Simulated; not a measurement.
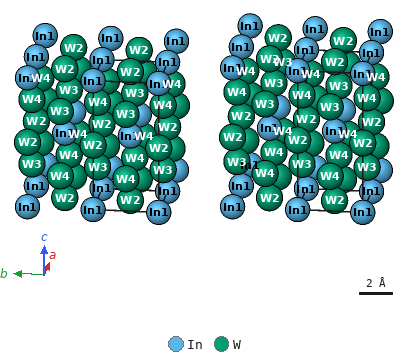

Two geometries of crystalline InW3 (built on the TiAl3 (D0_22)_139 type) (coarse preliminary run), drawn at one scale. One is the start of a relaxation, the other its converged end. Style: spheres-only. Shown: the conventional cell (2 times the calculation's cell), repeated 2 × 2 × 1 with one cell outlined, from a free direction. Lengths and directions refer to the drawn axes.

All numbers below come from an electronic-structure code, DFT PBE, scalar-relativistic, plane waves, PAW. (plane-wave cutoff 420 eV; k-point mesh 6 × 6 × 6; occupations gaussian; smearing width 0.1 eV; no spin polarisation; cell and atoms relaxed; force threshold 0.04 eV/Å; at most 70 steps)

Question: Which geometry has the lower energy?

Answer: The left one is the relaxed one. Case: TiAl3 (D0_22) type (I4/mmm, No. 139). No atom moves by more than 0.005 Å relative to the cell. Cell: a = b 4.020 → 4.052 Å (+0.8 %), c 8.980 → 8.331 Å (−7.2 %). Volume −5.7 %. Near-neighbour distances that change, for instance: W2–W3 3.013 → 2.906 Å, In1–W3 3.013 → 2.906 Å, W3–W4 2.843 → 2.865 Å, In1–W2 2.843 → 2.865 Å. The space group stays I4/mmm (No. 139). Over 4 accepted moves (5 points after the start) the energy falls by 68.0 meV per atom. All forces vanish by symmetry, so only the cell relaxes. The pressure goes from −11.95 to −0.02 GPa. The SCF was repeated once at an unchanged geometry on a basis and grid sized afresh for the cell, which shifted the energy by 0.3 meV per atom at most.

Run time: the PBE cell relaxation behind this (4 atoms in its input) needed 23 s of wall time on one thread of Intel Xeon Platinum 8375C (Ice Lake), with a peak memory of 0.45 GiB. Launch command: `dft run input.yaml --threads 1 --pin off --max-ram 2560MiB --backend cpu --events-out ev --progress --plain --runs-dir out`. The host was shared, and the program was a development build.
